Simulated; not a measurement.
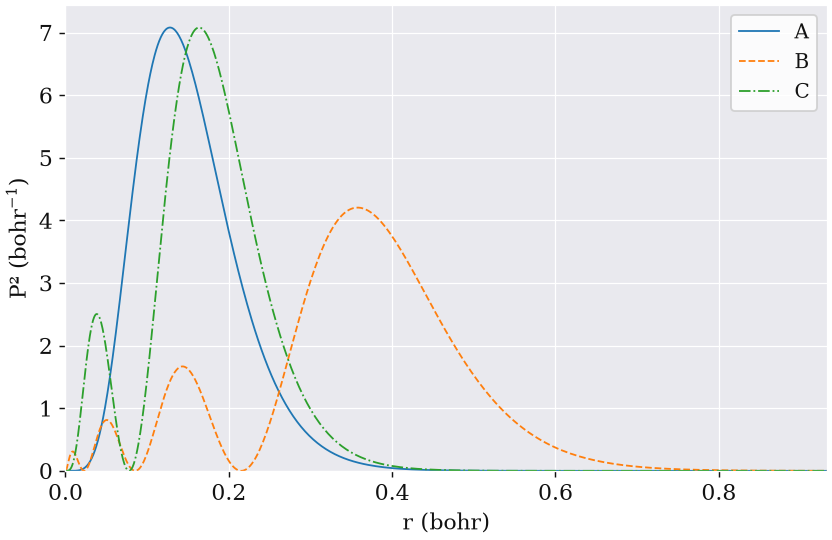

The polonium ion Po⁵²⁺; electrons: [Ar] 3d10 4s2 4p2 (high spin). Theory: non-relativistic Kohn-Sham, r2SCAN, spin-polarised, spherical densities, point nucleus (computed with the in-house radial solver).

The plot shows the radial probability densities P² of 4s up, 3d up and 3p up.

Q: Which curve belongs to which orbital?

Answer: A is 3d up; B is 4s up; C is 3p up. 3d up: outer maximum at 0.128 bohr, ⟨r⟩ = 0.153 bohr, 0 nodes, eigenvalue −5409 eV; 3p up: outer maximum at 0.164 bohr, ⟨r⟩ = 0.176 bohr, 1 node, eigenvalue −5833 eV; 4s up: outer maximum at 0.358 bohr, ⟨r⟩ = 0.359 bohr, 3 nodes, eigenvalue −3039 eV.

Timing: the run behind this took 5.1 s of wall time on one thread (processor not recorded).
